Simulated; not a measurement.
System: Li2Rh, space group P-3m1, 3 atoms in the cell.

```
Li Rh
1.0
     2.72255    0.00000    0.00000
    -1.36127    2.35780    0.00000
     0.00000    0.00000    6.88154
Li Rh
2 1
Direct
  0.33333 0.66667 0.30083
  0.66667 0.33333 0.69917
  0.00000 0.00000 0.00000
```

Method: DFT PBE, scalar-relativistic, plane waves, PAW, no spin polarisation, 18×18×8 k mesh, 420 eV cutoff.

What will the band structure and density of states look like? The path is Γ–M–K–Γ–A–L–H–A|L–M|H–K.

A metal: 3 bands cross the Fermi level along this path. Bands cross the Fermi level on Γ–M, M–K, K–Γ, Γ–A, A–L, L–H and H–A, and not on L–M and H–K. At Γ the nearest levels lie 1.04 eV below and 0.15 eV above the Fermi level. The density of states at the Fermi level isn't well fixed here: it changes fast, and within 0.3 eV it runs from 1.1 to 2.6 per eV and cell.

The structure is an invented one, so it need not be a known or stable phase.

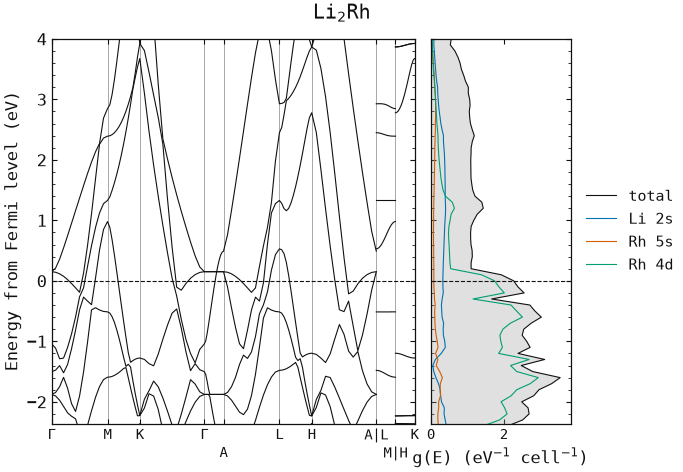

Band structure and density of states. Energies are counted from the Fermi level. The partial curves are projected on Löwdin-orthogonalised atomic shells; they sum to less than the total at higher energies, where shells without a projector contribute.

Cost: the PBE single point behind this (3 atoms in its input) took 67 s on one thread of Arm Neoverse V1, with a peak memory of 0.5 GiB. Launch command: `dft run input.yaml --threads 1 --pin off --max-ram 3072MiB --backend cpu --events-out ev --progress --plain --runs-dir out`. The host was shared, and the program was a development build.
